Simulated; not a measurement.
# puckered SnSe bilayer: electron bands in an electric field

Puckered SnSe bilayer; a = 4.268 Å and b = 4.247 Å in the plane. Calculated with the PBE functional (a plane-wave cutoff of 420 eV and 10 × 10 × 1 k-points). The field stands at right angles to the layer. Each panel has its zero at its own valence-band top.

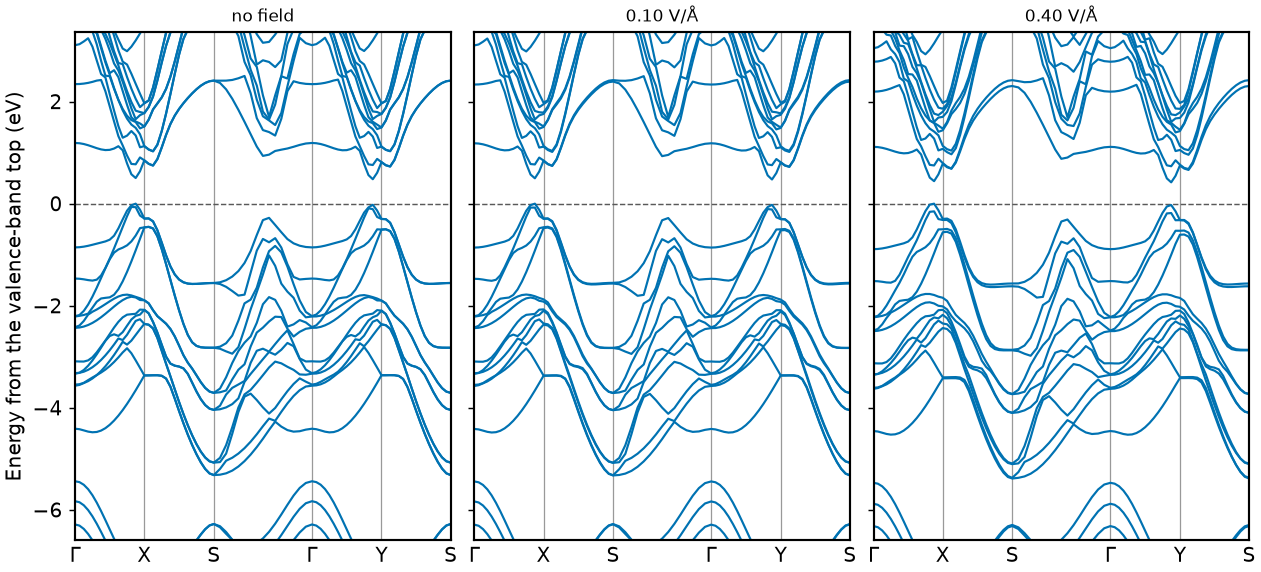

```
   field  gap on the path (eV)  smallest vertical gap (eV)                                     valence top                               conduction bottom
no field                  0.48                        0.50  between X and Γ (about 12 % of the way from X)  between Y and Γ (about 12 % of the way from Y)
0.10 V/Å                  0.47                        0.50  between X and Γ (about 12 % of the way from X)  between Y and Γ (about 12 % of the way from Y)
0.40 V/Å                  0.42                        0.44  between X and Γ (about 12 % of the way from X)  between Y and Γ (about 12 % of the way from Y)
```

The gap on this path is largest with no field, 0.48 eV, and smallest with 0.40 V/Å, 0.42 eV. Spin–orbit coupling is left out.

Wall times of the underlying runs (PBE-D3(BJ), SnSe, 8 atoms, k-mesh 10×10×1, cutoff 420 eV), all on 4 threads of Intel Xeon at 2.50GHz (Skylake/Cascade Lake), shared host:

| run | runs | wall time |
| --- | --- | --- |
| SCF, bands and DOS | 1 | 4.6 min |
| SCF and bands | 2 | 4.4 to 5.2 min each |
